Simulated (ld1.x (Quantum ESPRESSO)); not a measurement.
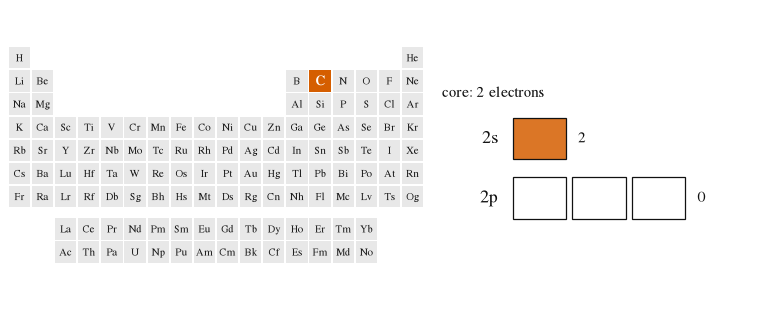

**Figure 1.** Left, the place of carbon in the periodic table; right, the valence shells of the reference configuration: a box for each of the 2l + 1 orbitals, shaded by the share of the shell that is filled, with the electron count at the right.

## Pseudopotential generation for C

- system: carbon (C, Z = 6), core [He], reference valence 2s2 2p0 (an ion of charge +2), valence charge 4.
- method: ultrasoft potential, revPBE, scalar-relativistic, made with ld1.x (Quantum ESPRESSO) 7.5

### Input
```
 &input
   title='C', zed=6., rel=1, dft='REVPBE', iswitch=3,
   config='[He] 2s2 2p0 3d-2',
   nld=3, rlderiv=2.70, eminld=-5.0, emaxld=5.0, deld=0.02
 /
 &inputp
   pseudotype=3, tm=.true., lloc=-2, rcloc=2.48,
   nlcc=.true., rcore=0.65,
   which_augfun='PSQ', rmatch_augfun_nc=.true.,
   file_pseudopw='C.UPF', file_wfcaegen='ae.wfc', file_wfcncgen='nc.wfc', file_beta='beta', file_chi='chi', file_wfcusgen='us.wfc'
 /
5
2S  1  0   2.00   0.00  0.65  0.90  0.0
2S  1  0   0.00  -2.55  0.65  0.90  0.0
2P  2  1   0.00   0.00  1.75  2.40  0.0
2P  2  1   0.00  -1.55  1.75  2.40  0.0
3D  3  2  -2.00   0.30  2.00  2.40  0.0
 &test
   configts(1)='2s2 2p0'
 /
```

### Input of the test run
```
 &input
   title='C', zed=6., rel=1, dft='REVPBE', iswitch=2,
   config='[He] 2s2 2p0 3d-2'
 /
 &test
   file_pseudo='C.UPF', nconf=8,
   configts(1)='2s2 2p0',
   configts(2)='2s2 2p2',
   configts(3)='2s2 2p1',
   configts(4)='2s1 2p0',
   configts(5)='2s1 2p3',
   configts(6)='2s2 2p2.3',
   configts(7)='2s2 2p1.5',
   configts(8)='2s0 2p4'
 /
```

Hardware: 1 CPU thread, shared host.

Run as:
```bash
ld1.x < C.in > C.out
```

### The program's output
```
     Program LD1 v.7.5

     !!!!!!!!!!!!!!!!!!! WARNING !!!!!!!!!!!!!!!!!!!!!!!
     Message from routine ld1_readin:
     US requires at least two energies per channel 3D
     !!!!!!!!!!!!!!!!!!!!!!!!!!!!!!!!!!!!!!!!!!!!!!!!!!!
     --------------------------- All-electron run ----------------------------

     C
     scalar relativistic calculation

     atomic number is  6.00
     dft =REVPBE   lsd =0 sic =0 latt =0  beta=0.20 tr2=1.0E-14
     Exchange-correlation= REVPBE
                           (   1   4   4   4   0   0   0)
     mesh =1073 r(mesh) = 100.30751 a.u. xmin = -7.00 dx = 0.01250
     1 Ry =  13.60569312 eV, c = 137.03599908

     n l     nl                  e(Ry)          e(Ha)          e(eV)
     1 0     1S 1( 2.00)       -22.6924       -11.3462      -308.7457
     2 0     2S 1( 2.00)        -2.9697        -1.4849       -40.4051
     2 1     2P 1( 0.00)        -2.3271        -1.1635       -31.6613

     final scf error:  5.8E-15 reached in  17 iterations

     Etot =     -73.061967 Ry,     -36.530984 Ha,    -994.058705 eV

     Ekin =      72.953831 Ry,      36.476915 Ha,     992.587431 eV
     Encl =    -161.273667 Ry,     -80.636834 Ha,   -2194.240024 eV
     Eh   =      24.097924 Ry,      12.048962 Ha,     327.868963 eV
     Exc  =      -8.840055 Ry,      -4.420027 Ha,    -120.275075 eV

     normalization and overlap integrals

     s(1S/1S) =  1.000000  <r> =   0.2697  <r2> =    0.0984  r(max) =   0.1730
     s(2S/2S) =  1.000000  <r> =   1.3614  <r2> =    2.1835  r(max) =   1.1283
     s(2P/2P) =  1.000000  <r> =   1.3254  <r2> =    2.1552  r(max) =   1.0338

     ------------------------ End of All-electron run ------------------------

     --------------------- Generating US pseudopotential ---------------------

      Generating local potential from pseudized AE potential:
      Matching radius rcloc =   2.4800
      Enforcing V''(0)=0 (lloc=-2)

      Local pseudo, rcloc= 2.480 Estimated cut-off energy=     4.90 Ry

      Computing core charge for nlcc:

       r > 0.65 : true rho core
       r < 0.65 : rho core = a sin(br)/r    a=   1.57  b=   4.15

      Integrated core pseudo-charge :   0.32
      Wfc-us  2S rcutus= 0.890  Estimated cut-off energy=    52.52 Ry
      Wfc-us  2S rcutus= 0.890  Estimated cut-off energy=    53.05 Ry
      Wfc-us  2P rcutus= 2.419  Estimated cut-off energy=    14.32 Ry
      Wfc-us  2P rcutus= 2.419  Estimated cut-off energy=    26.22 Ry
      Wfc-us  3D rcutus= 2.419  Estimated cut-off energy=    20.38 Ry

     Q pseudized with Bessel functions
     Expected ecutrho=     697.3212 due to l1=  0   l2=  1

     ------------------- End of pseudopotential generation -------------------

     --------------------------- All-electron run ----------------------------

     C
     scalar relativistic calculation

     atomic number is  6.00
     dft =REVPBE   lsd =0 sic =0 latt =0  beta=0.20 tr2=1.0E-14
     Exchange-correlation= REVPBE
                           (   1   4   4   4   0   0   0)
     mesh =1073 r(mesh) = 100.30751 a.u. xmin = -7.00 dx = 0.01250
     1 Ry =  13.60569312 eV, c = 137.03599908

     n l     nl                  e(Ry)          e(Ha)          e(eV)
     1 0     1S 1( 2.00)       -22.6924       -11.3462      -308.7457
     2 0     2S 1( 2.00)        -2.9697        -1.4849       -40.4051
     2 1     2P 1( 0.00)        -2.3271        -1.1635       -31.6613

     final scf error:  5.8E-15 reached in  17 iterations

     Etot =     -73.061967 Ry,     -36.530984 Ha,    -994.058705 eV

     Ekin =      72.953831 Ry,      36.476915 Ha,     992.587431 eV
     Encl =    -161.273667 Ry,     -80.636834 Ha,   -2194.240024 eV
     Eh   =      24.097924 Ry,      12.048962 Ha,     327.868963 eV
     Exc  =      -8.840055 Ry,      -4.420027 Ha,    -120.275075 eV

     normalization and overlap integrals

     s(1S/1S) =  1.000000  <r> =   0.2697  <r2> =    0.0984  r(max) =   0.1730
     s(2S/2S) =  1.000000  <r> =   1.3614  <r2> =    2.1835  r(max) =   1.1283
     s(2P/2P) =  1.000000  <r> =   1.3254  <r2> =    2.1552  r(max) =   1.0338

     ------------------------ End of All-electron run ------------------------

     Computing logarithmic derivative in   2.68992
     Computing logarithmic derivative in   2.68992
     Computing the partial wave expansion
     R is outside the sphere for l=    0 j= 0.00
     R is outside the sphere for l=    0 j= 0.00
     R is outside the sphere for l=    1 j= 0.00
     R is outside the sphere for l=    1 j= 0.00
     R is outside the sphere for l=    2 j= 0.00

     ---------------------- Testing the pseudopotential ----------------------

     C
     scalar relativistic calculation

     atomic number is  6.00   valence charge is  4.00
     dft =REVPBE   lsd =0 sic =0 latt =0  beta=0.20 tr2=1.0E-14
     mesh =1073 r(mesh) = 100.30751 xmin = -7.00 dx = 0.01250

     n l     nl             e AE (Ry)        e PS (Ry)    De AE-PS (Ry)
     1 0     2S   1( 2.00)       -2.96972       -2.96972       -0.00000
     2 1     2P   1( 0.00)       -2.32707       -2.32707        0.00000

     eps = 3.7E-16  iter =  3

     Etot =     -73.061967 Ry,     -36.530984 Ha,    -994.058705 eV
     Etotps =    -8.565712 Ry,      -4.282856 Ha,    -116.542452 eV

     Ekin =       2.420512 Ry,       1.210256 Ha,      32.932750 eV
     Encl =      -9.104510 Ry,      -4.552255 Ha,    -123.873171 eV
     Ehrt =       2.650290 Ry,       1.325145 Ha,      36.059033 eV
     Ecxc =      -1.875250 Ry,      -0.937625 Ha,     -25.514077 eV
     (Ecc =      -0.359997 Ry,      -0.179999 Ha,      -4.898013 eV)
     Epseu=      -2.656755 Ry,      -1.328377 Ha,     -36.146989 eV

     ---------------------- End of pseudopotential test ----------------------
```

### Output of the test run (extracts)
```
     ---------------------- Testing the pseudopotential ----------------------

     C
     scalar relativistic calculation

     atomic number is  6.00   valence charge is  4.00
     dft =REVPBE   lsd =0 sic =0 latt =0  beta=0.20 tr2=1.0E-14
     mesh =1073 r(mesh) = 100.30751 xmin = -7.00 dx = 0.01250

     n l     nl             e AE (Ry)        e PS (Ry)    De AE-PS (Ry)
     1 0     2S   1( 2.00)       -2.96972       -2.96972       -0.00000
     2 1     2P   1( 0.00)       -2.32707       -2.32707        0.00000

     eps = 3.7E-16  iter =  3

     Etot =     -73.061967 Ry,     -36.530984 Ha,    -994.058704 eV
     Etotps =    -8.565712 Ry,      -4.282856 Ha,    -116.542452 eV

     Ekin =       2.420512 Ry,       1.210256 Ha,      32.932750 eV
     Encl =      -9.104510 Ry,      -4.552255 Ha,    -123.873171 eV
     Ehrt =       2.650290 Ry,       1.325145 Ha,      36.059033 eV
     Ecxc =      -1.875250 Ry,      -0.937625 Ha,     -25.514077 eV
     (Ecc =      -0.359997 Ry,      -0.179999 Ha,      -4.898013 eV)
     Epseu=      -2.656755 Ry,      -1.328377 Ha,     -36.146989 eV

     ---------------------- End of pseudopotential test ----------------------

     ---------------------- Testing the pseudopotential ----------------------

     C
     scalar relativistic calculation

     atomic number is  6.00   valence charge is  4.00
     dft =REVPBE   lsd =0 sic =0 latt =0  beta=0.20 tr2=1.0E-14
     mesh =1073 r(mesh) = 100.30751 xmin = -7.00 dx = 0.01250

     n l     nl             e AE (Ry)        e PS (Ry)    De AE-PS (Ry)
     1 0     2S   1( 2.00)       -1.01299       -0.28875       -0.72424  !
     2 1     2P   1( 2.00)       -0.38499       -0.50048        0.11550  !

     eps = 2.9E-15  iter = 22

     Etot =     -75.625985 Ry,     -37.812993 Ha,   -1028.943946 eV
     Etotps =    -1.938471 Ry,      -0.969235 Ha,     -26.374241 eV
     dEtot_ae =      -2.564018 Ry
     dEtot_ps =       6.627241 Ry,   Delta E=      -9.191259 Ry

     Ekin =      -1.578474 Ry,      -0.789237 Ha,     -21.476228 eV
     Encl =       0.000000 Ry,       0.000000 Ha,       0.000000 eV
     Ehrt =       0.000000 Ry,       0.000000 Ha,       0.000000 eV
     Ecxc =      -0.359997 Ry,      -0.179999 Ha,      -4.898013 eV
     (Ecc =      -0.359997 Ry,      -0.179999 Ha,      -4.898013 eV)

     ---------------------- End of pseudopotential test ----------------------

     ---------------------- Testing the pseudopotential ----------------------

     C
     scalar relativistic calculation

     atomic number is  6.00   valence charge is  4.00
     dft =REVPBE   lsd =0 sic =0 latt =0  beta=0.20 tr2=1.0E-14
     mesh =1073 r(mesh) = 100.30751 xmin = -7.00 dx = 0.01250

     n l     nl             e AE (Ry)        e PS (Ry)    De AE-PS (Ry)
     1 0     2S   1( 2.00)       -1.89585       -1.89850        0.00265
     2 1     2P   1( 1.00)       -1.24531       -1.25455        0.00923  !

     eps = 3.8E-16  iter =  9

     Etot =     -74.831574 Ry,     -37.415787 Ha,   -1018.135430 eV
     Etotps =   -10.340080 Ry,      -5.170040 Ha,    -140.683949 eV
     dEtot_ae =      -1.769607 Ry
     dEtot_ps =      -1.774367 Ry,   Delta E=       0.004761 Ry

     Ekin =       2.887870 Ry,       1.443935 Ha,      39.291471 eV
     Encl =     -13.287039 Ry,      -6.643519 Ha,    -180.779375 eV
     Ehrt =       5.527428 Ry,       2.763714 Ha,      75.204486 eV
     Ecxc =      -2.680668 Ry,      -1.340334 Ha,     -36.472352 eV
     (Ecc =      -0.359997 Ry,      -0.179999 Ha,      -4.898013 eV)
     Epseu=      -2.787670 Ry,      -1.393835 Ha,     -37.928180 eV

     ---------------------- End of pseudopotential test ----------------------

     ---------------------- Testing the pseudopotential ----------------------

     C
     scalar relativistic calculation

     atomic number is  6.00   valence charge is  4.00
     dft =REVPBE   lsd =0 sic =0 latt =0  beta=0.20 tr2=1.0E-14
     mesh =1073 r(mesh) = 100.30751 xmin = -7.00 dx = 0.01250

     n l     nl             e AE (Ry)        e PS (Ry)    De AE-PS (Ry)
     1 0     2S   1( 1.00)       -4.12336       -4.10977       -0.01359  !
     2 1     2P   1( 0.00)       -3.52489       -3.52001       -0.00487

     eps = 6.6E-15  iter = 10

     Etot =     -69.518484 Ry,     -34.759242 Ha,    -945.847156 eV
     Etotps =    -5.027515 Ry,      -2.513758 Ha,     -68.402828 eV
     dEtot_ae =       3.543483 Ry
     dEtot_ps =       3.538197 Ry,   Delta E=       0.005286 Ry

     Ekin =       1.336439 Ry,       0.668220 Ha,      18.183183 eV
     Encl =      -4.629205 Ry,      -2.314602 Ha,     -62.983543 eV
     Ehrt =       0.699446 Ry,       0.349723 Ha,       9.516451 eV
     Ecxc =      -1.042523 Ry,      -0.521261 Ha,     -14.184245 eV
     (Ecc =      -0.359997 Ry,      -0.179999 Ha,      -4.898013 eV)
     Epseu=      -1.391673 Ry,      -0.695836 Ha,     -18.934675 eV

     ---------------------- End of pseudopotential test ----------------------
```

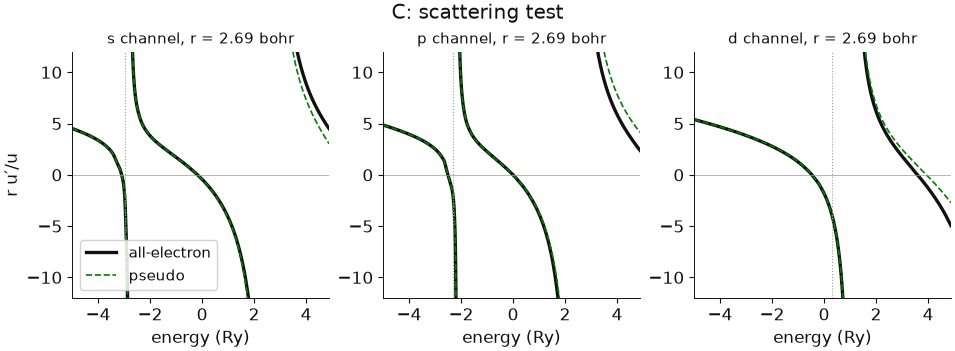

**Figure 2.** Logarithmic derivatives r u′/u at the test radius against energy, all-electron atom (solid) and pseudo-atom (dashed). Here u = r R(r). The dotted line marks the reference energy of the channel.

- Ghost states: the plot shows none: pseudo and all-electron curves have the same branches in all channels drawn. The separate test gives: no ghost state below the valence levels in the s, p, d, f channels.
- Zeros of the logarithmic derivative: s: all-electron -3.1 and -0.2 Ry, pseudo -3.1 and -0.2 Ry; p: all-electron -2.5 and -0.0 Ry, pseudo -2.5 and 0.0 Ry; d: all-electron -0.5 and 3.6 Ry, pseudo -0.5 and 3.9 Ry.
- Poles, where the radial function vanishes at the test radius: s: all-electron at -2.8 and 2.6 Ry, pseudo at -2.8 and 2.5 Ry; p: all-electron at -2.2 and 2.4 Ry, pseudo at -2.2 and 2.5 Ry; d: all-electron at 1.1 Ry, pseudo at 1.1 Ry.

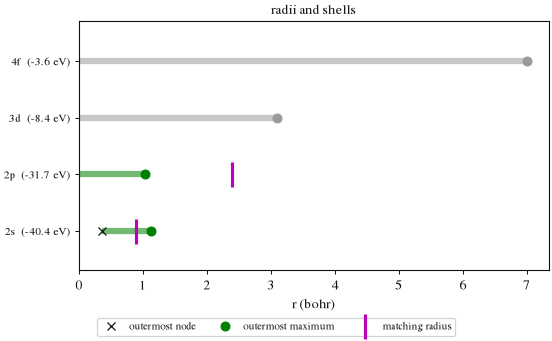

**Figure 3.** Outer shells of the all-electron reference atom: each bar runs from the outermost node (or the nucleus) to the outermost maximum of u(r); the tick is the radius chosen for the pseudo-wave. Shells without a tick have no pseudo-wave of their own. Levels, nodes and maxima are from ld1.x, scalar-relativistic.

- Radii against the shells: 2s: 0.90 bohr, between node and maximum; 2p: 2.40 bohr, outside the maximum.

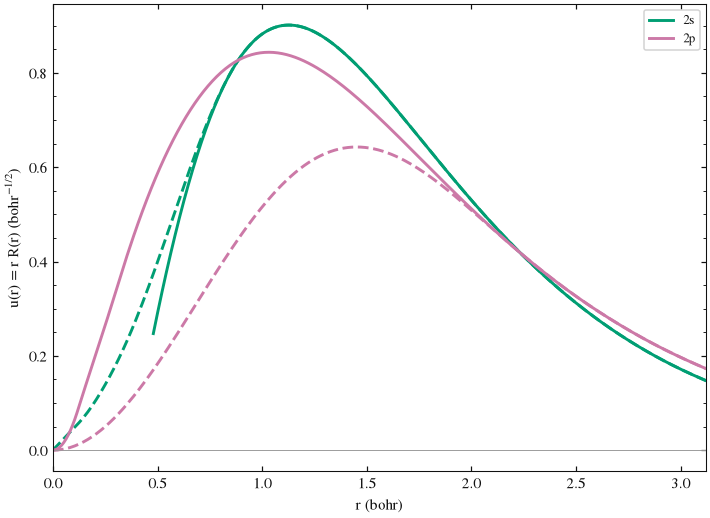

**Figure 4.** Pseudo-waves (dashed) against the all-electron radial functions (solid). The innermost oscillations of some all-electron curves aren't drawn. Reference configuration 2s2 2p0.

- Matching radii: 2s at 0.90 bohr; 2p at 2.40 bohr. The curves merge smoothly, so the plot gives these only roughly.
- Nodes of the pseudo-waves: 2s has no node; 2p has no node.

### Summary

- outcome: generated
- cutoffs needed: 40 Ry and 55 Ry (the cutoffs, on a coarse ladder, from which the occupation-weighted sum of valence levels, in a spherical-Bessel basis at the reference potential, stays within 10 and 1 mRy of its value at 400 Ry); ghost states and empty shells don't enter this sum
- ghost test: no ghost state below the valence levels in the s, p, d, f channels (spherical-Bessel basis up to 400 Ry, 20 bohr box)
- configuration tests: test run stopped at test 4 of 7 (negative rho), 1 before it not solved
- lowest eigenvalue of the overlap operator S in a Bessel basis (separate test): 0.17 (p channel)
- density cutoff estimated by the generator: 697 Ry
- largest excitation error among the tests solved: +72 meV (all-electron minus pseudo) for 2s1 2p0
- range over which the phases arctan(r u′/u) at the test radius agree within 0.05 rad (a looser test near the poles than one of phase shifts): s: up to about 4.5 Ry; p: up to about 4.1 Ry; d: up to about 2.6 Ry
- wall time: 0.83 s
